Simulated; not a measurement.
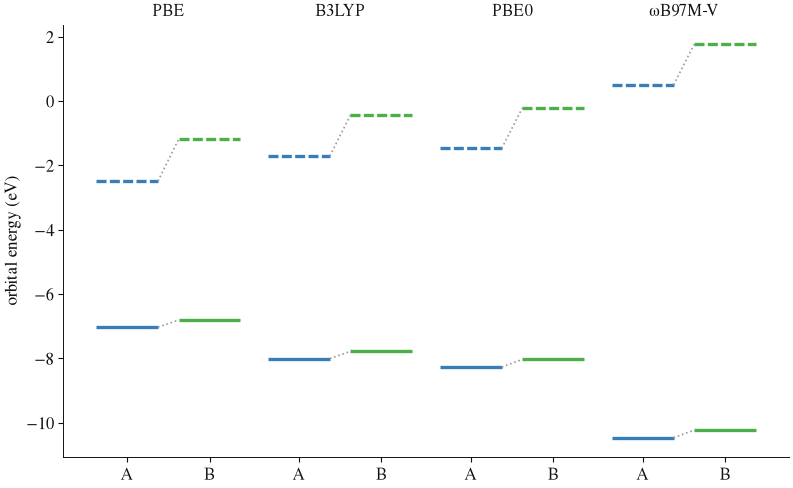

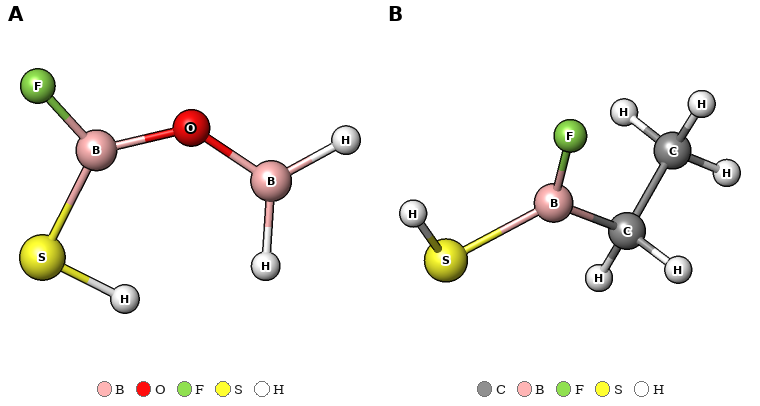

One change: A, B₂H₃SOF (SMILES BOB(F)S), becomes B, C₂H₆BFS (SMILES CCB(F)S). BH₂O (bound through O) on B is replaced by C₂H₅. HOMO (solid) and LUMO (dashed) computed in def2-TZVPP at PBE0-D4/def2-TZVP geometries, both minima by their frequencies, gas phase. Empty levels above zero depend strongly on the basis.

Q: What does the change do to HOMO and LUMO?

A: PBE: the HOMO rises by 0.22 eV, the LUMO rises by 1.30 eV, and the separation goes from 4.54 to 5.62 eV. B3LYP: the HOMO rises by 0.23 eV, the LUMO rises by 1.27 eV, and the separation goes from 6.30 to 7.34 eV. PBE0: the HOMO rises by 0.24 eV, the LUMO rises by 1.26 eV, and the separation goes from 6.80 to 7.82 eV. ωB97M-V: the HOMO rises by 0.24 eV, the LUMO rises by 1.26 eV, and the separation goes from 10.97 to 11.99 eV.

Q: Do the functionals agree on the effect?

A: They agree on the direction for both levels; the HOMO shift lies between 0.22 and 0.24 eV and the LUMO shift between 1.26 and 1.30 eV, while the separations themselves differ by up to 6.4 eV between functionals.

Known limits of this run: one conformer of each flexible molecule.
